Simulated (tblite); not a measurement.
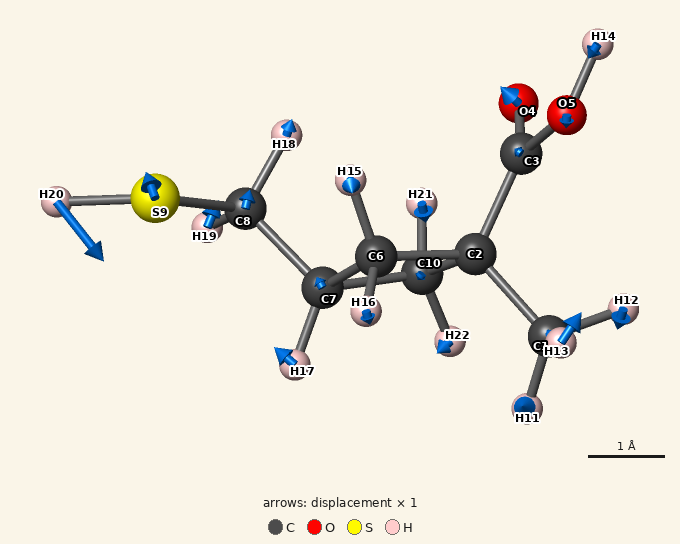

This is a relaxation of C₇H₁₂O₂S. The starting structure is drawn; blue arrows show the displacements, at their true length. The two geometries are superimposed by the best rigid fit.

A ball-and-stick model, seen at a tilt.

The calculation used GFN2-xTB geometry optimisation, gas phase in tblite. 

### What did the optimiser do to the structure, and how much energy did it gain?

The energy falls by 27.7 kcal/mol in 125 geometry steps. H20 moves most after the best rigid fit: 1.02 Å. By element the largest moves are H 1.02 Å, S 0.44 Å, O 0.38 Å, C 0.27 Å. Some distances before and after: S9–H20 1.408 → 1.332 Å, C3–O5 1.402 → 1.338 Å, C2–C6 1.489 → 1.551 Å, O5–H14 1.029 → 0.970 Å. Among the angles between lasting bonds that change: C8–S9–H20 109.8° → 96.1°, C3–O5–H14 119.2° → 110.1°, C2–C3–O5 120.6° → 112.5°. Among other motions, torsion angles change about C8–S9 by about 70°, C1–C2 by about 25°.

The GFN2-xTB geometry optimisation behind this (22 atoms in its input) needed 1.1 s (wall time) on one thread of Arm Neoverse V1, with a peak memory of 0.18 GiB. The host was shared, so the time is rough.
